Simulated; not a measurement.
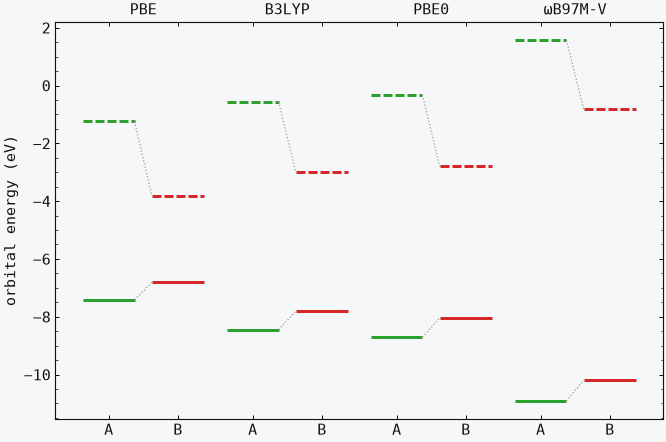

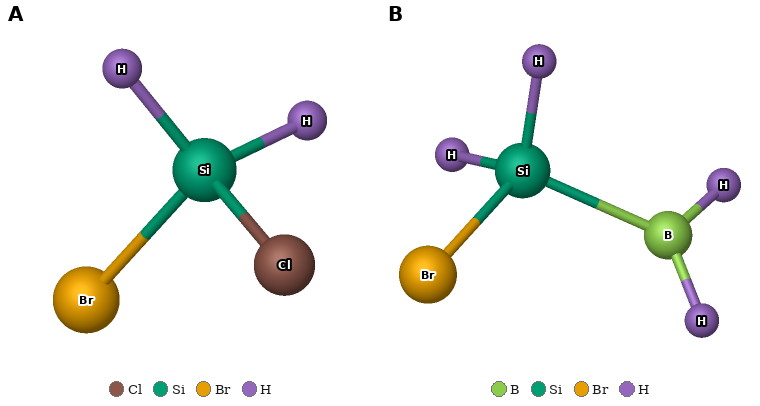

One change: A, SiH₂BrCl (SMILES Cl[SiH2]Br), becomes B, BSiH₄Br (SMILES B[SiH2]Br). Cl on Si is replaced by BH₂. HOMO (solid) and LUMO (dashed) computed in def2-TZVPP at PBE0-D4/def2-TZVP geometries, both minima by their frequencies, gas phase. Empty levels above zero depend strongly on the basis.

### What does the change do to HOMO and LUMO?

PBE: the HOMO rises by 0.60 eV, the LUMO falls by 2.57 eV, and the separation goes from 6.17 to 3.00 eV. B3LYP: the HOMO rises by 0.64 eV, the LUMO falls by 2.45 eV, and the separation goes from 7.89 to 4.80 eV. PBE0: the HOMO rises by 0.67 eV, the LUMO falls by 2.47 eV, and the separation goes from 8.38 to 5.24 eV. ωB97M-V: the HOMO rises by 0.71 eV, the LUMO falls by 2.39 eV, and the separation goes from 12.48 to 9.37 eV.

### Do the functionals agree on the effect?

They agree on the direction for both levels; the HOMO shift lies between 0.60 and 0.71 eV and the LUMO shift between −2.57 and −2.39 eV, while the separations themselves differ by up to 6.4 eV between functionals.
